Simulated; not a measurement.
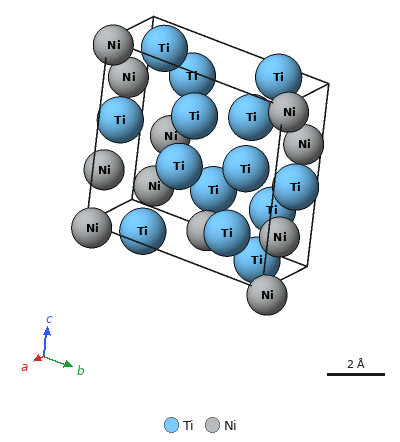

The input geometry (spheres-only view of the cell of the calculation, set on other vectors, seen slightly off an axis). An atom can appear more than once, as a periodic image.

# Ti₅Ni₃: density-of-states calculation (part 1 of 2)

The run: density-of-states calculation of Ti₅Ni₃ (P1, 16 atoms in the cell). Method and program: DFT PBE, scalar-relativistic, plane waves, PAW, spin-polarised.

The structure was built on a prototype by a generator; it need not be a known phase. It belongs to a series of runs on one base structure; here: elements placed on the fcc lattice at random, relaxed in part. Figures and captions count atoms from 1; the log counts them from 0 in places.

Input
```yaml
crystal:
  lattice:
    - [-3.830504, 3.38999, -4.166813]
    - [3.811054, 3.611778, 4.408052]
    - [3.911663, -3.631229, -4.48921]
  atoms:
    - { symbol: Ti, position: [0.485592325, 0.0109137176, 0.5440066148] }
    - { symbol: Ti, position: [0.8495693928, 0.5134272309, 0.719134847] }
    - { symbol: Ti, position: [0.2571170637, 0.2589313341, 0.5462600271] }
    - { symbol: Ti, position: [0.4480046052, 0.7608163001, 0.760028096] }
    - { symbol: Ti, position: [0.7806581984, 0.0577212758, 0.2833743409] }
    - { symbol: Ti, position: [0.4616716091, 0.2059740009, 0.2223223747] }
    - { symbol: Ti, position: [0.7596002049, 0.7699771198, 0.500693786] }
    - { symbol: Ti, position: [0.2259377025, 0.4516315611, 0.2262180048] }
    - { symbol: Ti, position: [0.0206650586, 0.7694885499, 0.2084871477] }
    - { symbol: Ti, position: [0.5303211657, 0.4961656529, 0.9886411962] }
    - { symbol: Ni, position: [0.2243575782, 0.9929606708, 0.786441447], spin: 2.0 }
    - { symbol: Ni, position: [0.994642727, 0.236798309, 0.7811596741], spin: 2.0 }
    - { symbol: Ni, position: [0.0081566982, 0.5454189588, 0.4381537745], spin: 2.0 }
    - { symbol: Ni, position: [0.9298092264, 0.951287843, 0.9800947116], spin: 2.0 }
    - { symbol: Ni, position: [0.7340864352, 0.2540689671, 0.9998721132], spin: 2.0 }
    - { symbol: Ni, position: [0.2953221141, 0.7241983448, 0.038210901], spin: 2.0 }
basis:
  ecutwfc: 420
kpoints:
  mp_grid: { grid: [3, 4, 4] }
hamiltonian:
  xc: pbe
scf:
  occupations: { method: gaussian, width: 0.1 }
  lower_state_search: "off"
  n_extra_bands: 14
output:
  forces: true
  stress: true
  eigenvalues: true
  populations: true
  dos:
    method: { smearing: { sigma: 0.1, scheme: gaussian } }
    projected: true
    de: 0.02
magnetization:
  spin_polarized: true
```

Machine: 4 threads of Arm Neoverse V2, 24 GiB of memory available, shared host.

Launched with:
```bash
dft run input.yaml --threads 4 --pin off --max-ram 9216MiB --backend cpu --events-out ev --progress --plain --runs-dir out
```

What the program printed
```
Warning: the band count 128 (scf.n_extra_bands) hosts the net moment |M| = 12.0000 μB (N_el = 228) but caps the reachable moment at 2·n_bands − N_el = 28.0000 μB, below the 144 bands that the automatic rule leaves for it — a moment growing past the seed, or the majority channel's smearing tail, pins there with fewer empty majority states than that count leaves; raise or omit scf.n_extra_bands unless the cap is intended
scf.n_extra_bands = 14 over 114 filled bands (N_el = 228.0): the run solves 128 bands
Engine: dft, aarch64-unknown-linux-gnu
Pseudopotentials: kind: paw
Pseudopotential: Ti, paw, valence charge 12, recommended cutoff 420 eV (normal), Ti.paw
Pseudopotential: Ni, paw, valence charge 18, recommended cutoff 420 eV (normal), Ni.paw
Functional definition: PBE
  parameter kappa = 0.804
  parameter beta = 0.06672455060314922
  exchange = pbe_x(kappa = kappa, mu = beta*pi^2/3)
  correlation = pbe_c(beta = beta)
Crystal: 16 atoms, lattice volume = 233.778 Å³
Basis set: ecut = 420 eV, 4575 PW (Γ), exchange–correlation on 90×96×96 points (8 copies of the dense FFT grid, shifted against one another)
Bands: 128, of which v1, the nominal top of the filled ones, is band 114 counted from 1 (113 counted from 0)
Symmetry: 1 space group operations
Space group: P1 (ITA 1), of the structure as read, at distance tolerance 6.2e-5 Å
Magnetic group: BNS 1.1 (UNI 1), of the structure as read, at distance tolerance 6.2e-5 Å
k-points: 26 of 48 (time reversal used)
Non-local potential: Ti, projectors of the file, l = 0: 3, l = 1: 2, l = 2: 3, l = 3: 1
Non-local potential: Ni, projectors of the file, l = 0: 3, l = 1: 2, l = 2: 3, l = 3: 1
PAW form: soft (Blöchl's): semilocal exchange-correlation on the pseudo side does not see the compensation charge
PAW one-centre angular grid: Ti, 590 points (default); XC on 64 Gauss nodes
PAW one-centre angular grid: Ni, 590 points (default); XC on 64 Gauss nodes
Initial density: superposition of atomic densities (chi_scale 0.1, normalization cell)
Starting moments: Σ|m| = 12 μB on 6 of 16 sites
Initial wavefunctions: pseudopotential atomic-orbital guess
Functional: x = pbe(κ = 0.804, μ = 0.2195149727645171), c = pbe(β = 0.06672455060314922)
SCF iter   1: F=—  HF=-60040.092106 eV  |F-HF|=—  |Δ(HF+E_count)|=         —  Δρ=1.65e-1 (↑7.78e-2 ↓1.65e-1)  dr2=4.41e1  dr2_m=2.79e1  M=1.769 μB ∫|m|=3.398 μB  β_m=0.30  ethr=3.10e-3  ⟨swp⟩=4.8  Hψ=21219  notcnv=0
preconditioner: auto → Kerker (q_TF=auto, 2.717 Å⁻¹)  [metal: Δε(μ)=0.003 eV  Ē_g=3.719 eV  σ=0.100 eV  W_gap=0.02  n_scr=70 (ndim 8)  ℏωp=24.3 eV  f_vac=0.000  D(μ)=13.84/eV (n_scr^D=148)]
spin=Collinear: Kerker preconditioning applied to the charge; magnetization (m = ρ↑ − ρ↓) channel mixes plain (no charge-response kernel on spin).
SCF iter   2: F=—  HF=-60037.596597 eV  |F-HF|=—  |Δ(HF+E_count)|=    2.50e0  Δρ=1.31e-1 (↑1.31e-1 ↓2.99e-2)  dr2=2.92e1  dr2_m=1.04e1  M=4.521 μB ∫|m|=7.540 μB  β_m=0.30  ethr=3.10e-3  ⟨swp⟩=3.5  Hψ=13549  notcnv=0  defer=194
SCF iter   3: F=—  HF=-60036.111923 eV  |F-HF|=—  |Δ(HF+E_count)|=    1.48e0  Δρ=1.29e-1 (↑8.27e-2 ↓1.29e-1)  dr2=1.12e1  dr2_m=2.31e1  M=2.245 μB ∫|m|=4.731 μB  β_m=0.30  ethr=3.10e-3  ⟨swp⟩=2.7  Hψ=13818  notcnv=0  defer=175
SCF iter   4: F=—  HF=-60035.211853 eV  |F-HF|=—  |Δ(HF+E_count)|=   9.00e-1  Δρ=9.16e-2 (↑9.16e-2 ↓9.10e-2)  dr2=2.83e0  dr2_m=1.72e1  M=3.055 μB ∫|m|=6.193 μB  β_m=0.30  ethr=3.10e-3  ⟨swp⟩=2.7  Hψ=8765  notcnv=0  defer=148
SCF iter   5: F=—  HF=-60036.185801 eV  |F-HF|=—  |Δ(HF+E_count)|=   9.74e-1  Δρ=7.68e-2 (↑7.29e-2 ↓7.68e-2)  dr2=6.59e-1  dr2_m=1.18e1  M=2.335 μB ∫|m|=5.310 μB  β_m=0.30  ethr=1.24e-3  ⟨swp⟩=2.4  Hψ=8930  notcnv=0  defer=155
Mixer restart at iter 5: flushing history
spin-set hold released at iteration 5 (the charge has settled, or the pull on large starting moments outlasts its swing): the magnetisation degrees of freedom join the quasi-Newton model from the next iteration; the mixer history was flushed
SCF iter   6: F=—  HF=-60036.929289 eV  |F-HF|=—  |Δ(HF+E_count)|=   7.43e-1  Δρ=6.27e-2 (↑5.88e-2 ↓6.27e-2)  dr2=1.06e0  dr2_m=7.65e0  M=1.893 μB ∫|m|=4.700 μB  β_m=0.65  ethr=2.89e-4  ⟨swp⟩=2.5  Hψ=10733  notcnv=0  defer=155
SCF iter   7: F=—  HF=-60040.411977 eV  |F-HF|=—  |Δ(HF+E_count)|=    3.48e0  Δρ=8.68e-2 (↑6.84e-2 ↓8.68e-2)  dr2=3.54e1  dr2_m=2.83e0  M=1.108 μB ∫|m|=3.274 μB  β_m=0.40  ethr=2.89e-4  ⟨swp⟩=4.1  Hψ=17775  notcnv=0  defer=154  recentre
SCF iter   8: F=—  HF=-60038.522231 eV  |F-HF|=—  |Δ(HF+E_count)|=    1.89e0  Δρ=5.55e-2 (↑2.09e-2 ↓5.55e-2)  dr2=7.20e0  dr2_m=1.85e0  M=0.574 μB ∫|m|=2.346 μB  β_m=0.38  ethr=2.89e-4  ⟨swp⟩=3.5  Hψ=14895  notcnv=0  defer=155
SCF iter   9: F=—  HF=-60038.315605 eV  |F-HF|=—  |Δ(HF+E_count)|=   2.07e-1  Δρ=1.38e-2 (↑7.07e-3 ↓1.38e-2)  dr2=7.36e-1  dr2_m=9.28e-2  M=-0.097 μB ∫|m|=1.188 μB  β_m=0.47  ethr=2.89e-4  ⟨swp⟩=2.2  Hψ=13276  notcnv=0  defer=129
SCF iter  10: F=—  HF=-60038.318331 eV  |F-HF|=—  |Δ(HF+E_count)|=   2.73e-3  Δρ=1.02e-2 (↑4.46e-3 ↓1.02e-2)  dr2=3.90e-1  dr2_m=4.41e-2  M=-0.121 μB ∫|m|=0.895 μB  β_m=0.43  ethr=2.89e-4  ⟨swp⟩=2.0  Hψ=8761  notcnv=0  defer=129
SCF iter  11: F=—  HF=-60038.308579 eV  |F-HF|=—  |Δ(HF+E_count)|=   9.75e-3  Δρ=5.47e-3 (↑4.08e-3 ↓5.47e-3)  dr2=9.57e-2  dr2_m=2.83e-2  M=-0.125 μB ∫|m|=0.780 μB  β_m=0.60  ethr=1.71e-4  ⟨swp⟩=2.0  Hψ=8791  notcnv=0  defer=129
SCF iter  12: F=—  HF=-60038.324827 eV  |F-HF|=—  |Δ(HF+E_count)|=   1.62e-2  Δρ=2.70e-3 (↑2.13e-3 ↓2.70e-3)  dr2=2.48e-2  dr2_m=8.41e-3  M=-0.066 μB ∫|m|=0.435 μB  β_m=0.76  ethr=4.20e-5  ⟨swp⟩=1.9  Hψ=8774  notcnv=0  defer=129
SCF iter  13: F=—  HF=-60038.334421 eV  |F-HF|=—  |Δ(HF+E_count)|=   9.59e-3  Δρ=3.79e-3 (↑3.62e-3 ↓3.79e-3)  dr2=1.06e-1  dr2_m=2.93e-3  M=-0.032 μB ∫|m|=0.254 μB  β_m=0.59  ethr=1.09e-5  ⟨swp⟩=2.0  Hψ=10601  notcnv=0  defer=129  recentre
SCF iter  14: F=—  HF=-60038.332910 eV  |F-HF|=—  |Δ(HF+E_count)|=   1.51e-3  Δρ=2.91e-3 (↑2.91e-3 ↓2.91e-3)  dr2=6.72e-2  dr2_m=1.08e-3  M=-0.025 μB ∫|m|=0.158 μB  β_m=0.42  ethr=1.09e-5  ⟨swp⟩=2.0  Hψ=12694  notcnv=0  defer=129
SCF iter  15: F=—  HF=-60038.329253 eV  |F-HF|=—  |Δ(HF+E_count)|=   3.66e-3  Δρ=9.89e-4 (↑9.89e-4 ↓4.38e-4)  dr2=2.85e-3  dr2_m=5.19e-4  M=-0.008 μB ∫|m|=0.123 μB  β_m=0.55  ethr=1.09e-5  ⟨swp⟩=2.0  Hψ=8864  notcnv=0  defer=129
SCF iter  16: F=—  HF=-60038.329494 eV  |F-HF|=—  |Δ(HF+E_count)|=   2.41e-4  Δρ=7.53e-4 (↑5.70e-4 ↓7.53e-4)  dr2=2.44e-3  dr2_m=2.57e-4  M=-0.009 μB ∫|m|=0.099 μB  β_m=0.61  ethr=1.25e-6  ⟨swp⟩=2.0  Hψ=8897  notcnv=0  defer=129
SCF iter  17: F=—  HF=-60038.329977 eV  |F-HF|=—  |Δ(HF+E_count)|=   4.83e-4  Δρ=1.12e-3 (↑1.02e-3 ↓1.12e-3)  dr2=8.32e-3  dr2_m=1.47e-4  M=-0.009 μB ∫|m|=0.082 μB  β_m=0.46  ethr=1.07e-6  ⟨swp⟩=2.0  Hψ=12175  notcnv=0  defer=129  recentre
SCF iter  18: F=—  HF=-60038.329657 eV  |F-HF|=—  |Δ(HF+E_count)|=   3.20e-4  Δρ=7.45e-4 (↑7.45e-4 ↓5.49e-4)  dr2=2.94e-3  dr2_m=1.43e-4  M=-0.008 μB ∫|m|=0.080 μB  β_m=0.39  ethr=1.07e-6  ⟨swp⟩=2.0  Hψ=12513  notcnv=0  defer=129
SCF iter  19: F=—  HF=-60038.329679 eV  |F-HF|=—  |Δ(HF+E_count)|=   2.22e-5  Δρ=5.17e-4 (↑5.17e-4 ↓4.46e-4)  dr2=1.63e-3  dr2_m=5.83e-5  M=-0.008 μB ∫|m|=0.057 μB  β_m=0.31  ethr=1.07e-6  ⟨swp⟩=1.9  Hψ=8443  notcnv=0  defer=129
SCF iter  20: F=—  HF=-60038.329667 eV  |F-HF|=—  |Δ(HF+E_count)|=   1.23e-5  Δρ=3.80e-4 (↑3.21e-4 ↓3.80e-4)  dr2=9.12e-4  dr2_m=2.96e-5  M=-0.007 μB ∫|m|=0.042 μB  β_m=0.24  ethr=7.16e-7  ⟨swp⟩=2.0  Hψ=8384  notcnv=0  defer=129
SCF iter  21: F=—  HF=-60038.329623 eV  |F-HF|=—  |Δ(HF+E_count)|=   4.43e-5  Δρ=1.43e-4 (↑1.02e-4 ↓1.43e-4)  dr2=3.65e-5  dr2_m=2.54e-5  M=-0.007 μB ∫|m|=0.037 μB  β_m=0.48  ethr=4.00e-7  ⟨swp⟩=1.9  Hψ=6923  notcnv=0  defer=129
SCF iter  22: F=—  HF=-60038.329429 eV  |F-HF|=—  |Δ(HF+E_count)|=   1.93e-4  Δρ=1.04e-4 (↑9.91e-5 ↓1.04e-4)  dr2=4.56e-5  dr2_m=9.78e-6  M=-0.005 μB ∫|m|=0.030 μB  β_m=0.68  ethr=1.60e-8  ⟨swp⟩=2.0  Hψ=9279  notcnv=0  defer=129
SCF iter  23: F=—  HF=-60038.329458 eV  |F-HF|=—  |Δ(HF+E_count)|=   2.87e-5  Δρ=2.19e-4 (↑2.19e-4 ↓1.78e-4)  dr2=3.52e-4  dr2_m=4.46e-6  M=-0.003 μB ∫|m|=0.024 μB  β_m=0.51  ethr=1.60e-8  ⟨swp⟩=2.0  Hψ=12100  notcnv=0  defer=129  recentre
SCF iter  24: F=—  HF=-60038.329444 eV  |F-HF|=—  |Δ(HF+E_count)|=   1.38e-5  Δρ=1.29e-4 (↑1.29e-4 ↓1.11e-4)  dr2=9.23e-5  dr2_m=4.59e-6  M=-0.002 μB ∫|m|=0.023 μB  β_m=0.46  ethr=1.60e-8  ⟨swp⟩=2.0  Hψ=12419  notcnv=0  defer=129
SCF iter  25: F=—  HF=-60038.329444 eV  |F-HF|=—  |Δ(HF+E_count)|=   6.14e-8  Δρ=7.66e-5 (↑7.66e-5 ↓7.40e-5)  dr2=3.82e-5  dr2_m=3.10e-6  M=-0.002 μB ∫|m|=0.020 μB  β_m=0.40  ethr=1.60e-8  ⟨swp⟩=2.0  Hψ=8977  notcnv=0  defer=129
SCF iter  26: F=—  HF=-60038.329448 eV  |F-HF|=—  |Δ(HF+E_count)|=   4.11e-6  Δρ=8.90e-5 (↑8.17e-5 ↓8.90e-5)  dr2=5.07e-5  dr2_m=1.54e-6  M=-0.001 μB ∫|m|=0.014 μB  β_m=0.29  ethr=1.60e-8  ⟨swp⟩=2.0  Hψ=12117  notcnv=0  defer=129
SCF iter  27: F=—  HF=-60038.329447 eV  |F-HF|=—  |Δ(HF+E_count)|=   1.69e-6  Δρ=3.92e-5 (↑3.92e-5 ↓3.39e-5)  dr2=7.60e-6  dr2_m=8.32e-7  M=-0.000 μB ∫|m|=0.010 μB  β_m=0.51  ethr=1.60e-8  ⟨swp⟩=2.0  Hψ=8734  notcnv=0  defer=129
SCF iter  28: F=—  HF=-60038.329447 eV  |F-HF|=—  |Δ(HF+E_count)|=   7.15e-7  Δρ=3.98e-5 (↑3.79e-5 ↓3.98e-5)  dr2=9.33e-6  dr2_m=7.03e-7  M=-0.000 μB ∫|m|=0.009 μB  β_m=0.51  ethr=3.33e-9  ⟨swp⟩=2.0  Hψ=8852  notcnv=0  defer=129
SCF iter  29: F=—  HF=-60038.329449 eV  |F-HF|=—  |Δ(HF+E_count)|=   1.28e-6  Δρ=5.24e-5 (↑5.17e-5 ↓5.24e-5)  dr2=2.01e-5  dr2_m=3.88e-7  M=-0.000 μB ∫|m|=0.006 μB  β_m=0.37  ethr=3.33e-9  ⟨swp⟩=2.0  Hψ=11864  notcnv=0  defer=129
SCF iter  30: F=—  HF=-60038.329448 eV  |F-HF|=—  |Δ(HF+E_count)|=   5.76e-7  Δρ=3.95e-5 (↑3.95e-5 ↓2.84e-5)  dr2=8.56e-6  dr2_m=2.77e-7  M=-0.000 μB ∫|m|=0.006 μB  β_m=0.29  ethr=3.33e-9  ⟨swp⟩=2.0  Hψ=10364  notcnv=0  defer=129
SCF iter  31: F=—  HF=-60038.329448 eV  |F-HF|=—  |Δ(HF+E_count)|=   1.50e-7  Δρ=1.70e-5 (↑1.70e-5 ↓1.10e-5)  dr2=9.39e-7  dr2_m=2.03e-7  M=0.000 μB ∫|m|=0.004 μB  β_m=0.31  ethr=3.33e-9  ⟨swp⟩=2.0  Hψ=7951  notcnv=0  defer=129
SCF iter  32: F=—  HF=-60038.329448 eV  |F-HF|=—  |Δ(HF+E_count)|=   6.37e-8  Δρ=1.30e-5 (↑7.70e-6 ↓1.30e-5)  dr2=4.55e-7  dr2_m=1.16e-7  M=0.000 μB ∫|m|=0.003 μB  β_m=0.50  ethr=4.12e-10  ⟨swp⟩=2.0  Hψ=8966  notcnv=0  defer=129
SCF iter  33: F=—  HF=-60038.329448 eV  |F-HF|=—  |Δ(HF+E_count)|=   2.56e-7  Δρ=2.28e-5 (↑2.03e-5 ↓2.28e-5)  dr2=3.44e-6  dr2_m=6.14e-8  M=0.000 μB ∫|m|=0.002 μB  β_m=0.35  ethr=1.99e-10  ⟨swp⟩=2.0  Hψ=12353  notcnv=0  defer=129  recentre
SCF iter  34: F=—  HF=-60038.329448 eV  |F-HF|=—  |Δ(HF+E_count)|=   1.36e-7  Δρ=1.16e-5 (↑1.16e-5 ↓8.27e-6)  dr2=6.26e-7  dr2_m=5.48e-8  M=0.000 μB ∫|m|=0.002 μB  β_m=0.29  ethr=1.99e-10  ⟨swp⟩=2.0  Hψ=12524  notcnv=0  defer=129
SCF iter  35: F=—  HF=-60038.329448 eV  |F-HF|=—  |Δ(HF+E_count)|=   2.69e-9  Δρ=8.60e-6 (↑8.60e-6 ↓4.77e-6)  dr2=2.75e-7  dr2_m=2.45e-8  M=0.000 μB ∫|m|=0.001 μB  β_m=0.26  ethr=1.99e-10  ⟨swp⟩=2.0  Hψ=8903  notcnv=0  defer=129
iter 36 did not close the SCF: its close was put off for a magnetic moment that had not settled (scf_convergence_deferred on its scf_iter line)
SCF iter  36: F=-60038.329448 eV  HF=-60038.329448 eV  |F-HF|=4.68e-8  |Δ(HF+E_count)|=   3.31e-9  Δρ=5.26e-6 (↑5.26e-6 ↓2.48e-6)  dr2=7.73e-8  dr2_m=1.01e-8  M=0.000 μB ∫|m|=0.001 μB  β_m=0.33  ethr=4.39e-11  ⟨swp⟩=8.0  Hψ=24262  notcnv=0
iter 37 did not close the SCF: its close was put off for a magnetic moment that had not settled (scf_convergence_deferred on its scf_iter line)
SCF iter  37: F=-60038.329448 eV  HF=-60038.329448 eV  |F-HF|=2.58e-8  |Δ(HF+E_count)|=   1.16e-8  Δρ=3.53e-6 (↑3.53e-6 ↓1.68e-6)  dr2=3.76e-8  dr2_m=5.87e-9  M=0.000 μB ∫|m|=0.001 μB  β_m=0.40  ethr=3.39e-11  ⟨swp⟩=2.0  Hψ=19082  notcnv=0
iter 38 did not close the SCF: its close was put off for a magnetic moment that had not settled (scf_convergence_deferred on its scf_iter line)
SCF iter  38: F=-60038.329448 eV  HF=-60038.329448 eV  |F-HF|=5.88e-8  |Δ(HF+E_count)|=   8.19e-9  Δρ=3.15e-6 (↑3.15e-6 ↓2.73e-6)  dr2=6.16e-8  dr2_m=2.04e-9  M=-0.000 μB ∫|m|=0.000 μB  β_m=0.31  ethr=1.65e-11  ⟨swp⟩=2.0  Hψ=18453  notcnv=0
iter 39 did not close the SCF: its close was put off for a magnetic moment that had not settled (scf_convergence_deferred on its scf_iter line)
SCF iter  39: F=-60038.329448 eV  HF=-60038.329448 eV  |F-HF|=5.53e-10  |Δ(HF+E_count)|=   2.52e-9  Δρ=1.07e-6 (↑9.08e-7 ↓1.07e-6)  dr2=1.67e-9  dr2_m=1.75e-9  M=-0.000 μB ∫|m|=0.000 μB  β_m=0.62  ethr=1.65e-11  ⟨swp⟩=2.0  Hψ=18670  notcnv=0
iter 40 did not close the SCF: its close was put off for a magnetic moment that had not settled (scf_convergence_deferred on its scf_iter line)
SCF iter  40: F=-60038.329448 eV  HF=-60038.329448 eV  |F-HF|=4.53e-9  |Δ(HF+E_count)|=   1.30e-9  Δρ=1.21e-6 (↑1.21e-6 ↓9.00e-7)  dr2=5.49e-9  dr2_m=9.21e-10  M=-0.000 μB ∫|m|=0.000 μB  β_m=0.62  ethr=1.00e-12  ⟨swp⟩=1.1  Hψ=17148  notcnv=0
iter 41 did not close the SCF: its close was put off for a magnetic moment that had not settled (scf_convergence_deferred on its scf_iter line)
SCF iter  41: F=-60038.329448 eV  HF=-60038.329448 eV  |F-HF|=4.36e-8  |Δ(HF+E_count)|=   3.68e-9  Δρ=2.56e-6 (↑2.26e-6 ↓2.56e-6)  dr2=4.42e-8  dr2_m=3.03e-10  M=0.000 μB ∫|m|=0.000 μB  β_m=0.40  ethr=1.00e-12  ⟨swp⟩=1.0  Hψ=19453  notcnv=0  recentre
iter 42 did not close the SCF: its close was put off for a magnetic moment that had not settled (scf_convergence_deferred on its scf_iter line)
SCF iter  42: F=-60038.329448 eV  HF=-60038.329448 eV  |F-HF|=1.42e-8  |Δ(HF+E_count)|=   2.02e-9  Δρ=1.54e-6 (↑1.54e-6 ↓1.39e-6)  dr2=1.50e-8  dr2_m=3.71e-10  M=0.000 μB ∫|m|=0.000 μB  β_m=0.28  ethr=1.00e-12  ⟨swp⟩=1.0  Hψ=19451  notcnv=0
SCF iter  43: F=-60038.329448 eV  HF=-60038.329448 eV  |F-HF|=6.69e-10  |Δ(HF+E_count)|=  2.91e-11  Δρ=4.13e-7 (↑4.13e-7 ↓3.42e-7)  dr2=7.85e-10  dr2_m=1.11e-10  M=0.000 μB ∫|m|=0.000 μB  ethr=1.00e-12  ⟨swp⟩=1.0  Hψ=18724  notcnv=0
WARN: the starting moments were not kept: the SCF closed with an absolute magnetisation of 9.7e-5 μB, where they sum to 12 μB in size (6 sites). That is at most 0.1 of that sum. Measured as dr2_m measures the in/out step, that magnetisation stands 5.5e-10 eV from none, at or under the dr2_threshold of 1.0e-7 eV: it is no larger than a step whose dr2_m would equal this threshold. The system may hold no moment; this SCF shows only that its start led to no more than that. To try another start: raise the starting moments (crystal.atoms[].spin, magnetization.per_species, magnetization.initial_magnetization, or on a non-collinear deck that types none of these the spinor_matrix: blocks that start its atoms; where the total moment is fixed, keep their sum and leave initial_magnetization as it is; typed ones take the place of any that the run laid by itself, positive ones on a crystal's lanthanoids without a Hubbard term where scf.initial_density.shell_occupations: [] is typed) or, if the notice of its spin-set hold's release reads "site moments contracting" or "site moments show no strong build", lengthen the hold (scf.mixing.spin_hold: { on: { confirm: 4 } }). Each may lead to a state that holds a moment. A second SCF, from the converged charge density, with the starting moments and any scf.initial_density.shell_occupations laid on it anew, would have followed, and was not run: the deck does not ask for one (magnetization.retry_lost_moments is false, the default). To let it run, set magnetization.retry_lost_moments: true and run the deck again, where that key's refused combinations let it; where memory then withholds it, that run's warning says so.
SCF 1 converged in 43 iterations: F = -60038.329448 eV  dr2 = 7.85e-10
  greatest PAW one-centre occupation: 1.000 electrons in one spin orbital (limit 2), on the Ni atom at site 15 (counted from 0), in its partial waves of l = 1
```

The PBE single point behind this (16 atoms in its input) took 3.5 min of wall time on 4 threads of Arm Neoverse V2. The machine was shared, so the time is rough. The program was a development build.
